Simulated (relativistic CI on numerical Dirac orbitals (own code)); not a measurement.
```
atom Ta  Z=73  charge=5  electrons=68
nucleus A=181  rms_radius_fm=5.3507
hamiltonian dirac-coulomb  breit=on  qed=on  c_scale=1
orbitals kli  potential=per-configuration
slater_scale 1
correlation none
mixing on
configurations
  [Xe] 4f14
  [Xe] 4f13 5d
end
absorption N6,7 T=300 lorentz=0.3 gauss=0.3
crystal_field D4h 10Dq=50700 Ds=-860 Dt=110
```

Multiplet model: relativistic Dirac–Coulomb–Breit theory, one configuration a step, Slater integrals scaled by 1, 300 K, Voigt broadening (Lorentzian 0.3 eV, Gaussian 0.3 eV full widths), computed with a radial Dirac CI code.

The N₆,₇ X-ray absorption spectrum that results:

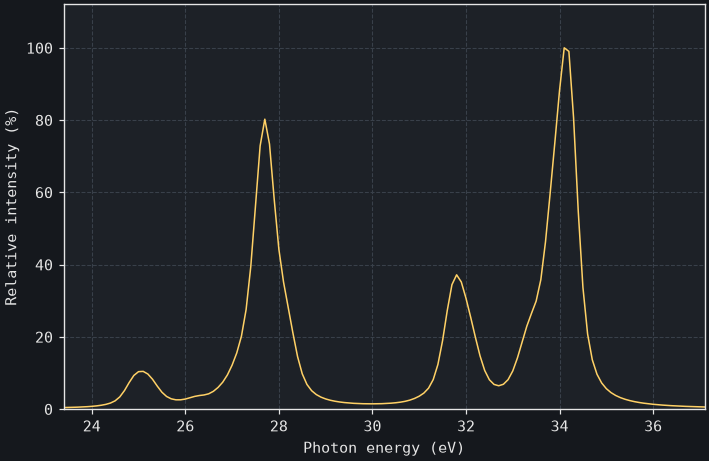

The main maxima lie at 25.1 eV (10), 27.7 eV (80), 31.8 eV (37) and 34.1 eV (100), heights in % of the largest; the centroid is at 31.1 eV. The ground state has S = 0.00.

Known limits: free-ion energies, so absolute edge positions are off by a few eV from solids.
